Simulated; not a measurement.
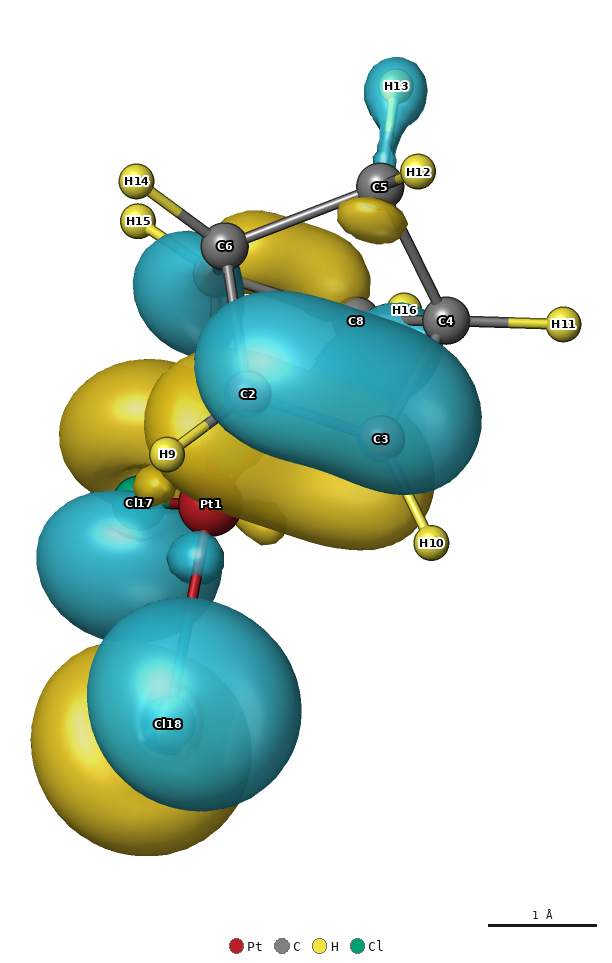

The picture shows: C7H8Cl2Pt (Pt(nbd)Cl2) (triplet). The HOMO−1 (β) at ±0.1 Å⁻³ᐟ² (yellow and cyan are the two phases), seen at an oblique angle.

Geometry: PBE-D4/def2-SVP; core potentials replace the inner electrons of Pt.

These are results of an electronic-structure code, UKS PBE0-D4/def2-TZVP, not measurements.

The calculation's input:

```
crystal:
  periodic: [false, false, false]
  atoms:
    - {symbol: Pt, position_ang: [-1.641040, -1.294531, 0.006144]}
    - {symbol: C, position_ang: [1.027441, -0.906434, 0.667968]}
    - {symbol: C, position_ang: [1.016121, -0.898508, -0.695469]}
    - {symbol: C, position_ang: [0.593847, 0.507726, -1.133569]}
    - {symbol: C, position_ang: [1.258682, 1.348324, -0.002638]}
    - {symbol: C, position_ang: [0.612662, 0.494579, 1.129347]}
    - {symbol: C, position_ang: [-0.877660, 0.628499, 0.722203]}
    - {symbol: C, position_ang: [-0.889486, 0.636751, -0.700162]}
    - {symbol: H, position_ang: [1.224651, -1.760299, 1.329708]}
    - {symbol: H, position_ang: [1.202223, -1.744604, -1.370276]}
    - {symbol: H, position_ang: [0.803279, 0.779292, -2.182570]}
    - {symbol: H, position_ang: [2.366630, 1.298233, -0.012143]}
    - {symbol: H, position_ang: [0.928595, 2.407210, 0.006260]}
    - {symbol: H, position_ang: [0.839548, 0.753948, 2.177804]}
    - {symbol: H, position_ang: [-1.637906, 1.076069, 1.379376]}
    - {symbol: H, position_ang: [-1.660521, 1.091831, -1.339361]}
    - {symbol: Cl, position_ang: [-3.971012, -0.860741, 0.027644]}
    - {symbol: Cl, position_ang: [-1.196057, -3.557355, -0.010286]}
basis:
  gaussian: {orbitals: def2-TZVP, initial_orbitals: start.molden}
magnetization: {spin_polarized: true, initial_magnetization: 2}
hamiltonian: {xc: pbe0, dispersion: d4}
scf: {omitted_lower_state_checks: [starts]}
output: {orbitals: {seedname: orbitals}}
```

Command:

```sh
dft run in.yaml --threads 4 --pin off --events-out ev --progress --plain --max-ram 9574MiB
```

What is the character of this orbital?

Answer. It lies mainly on Cl18 (about 35 %), Cl17 (about 15 %), C2 (about 15 %) and C3 (about 15 %). Its energy is −7.67 eV.

Cost: the PBE0-D4/def2-TZVP single point behind this (18 atoms in its input) took 43 s on 4 threads of Intel Xeon 6975P-C. The host was shared with other jobs. The program was a development build.
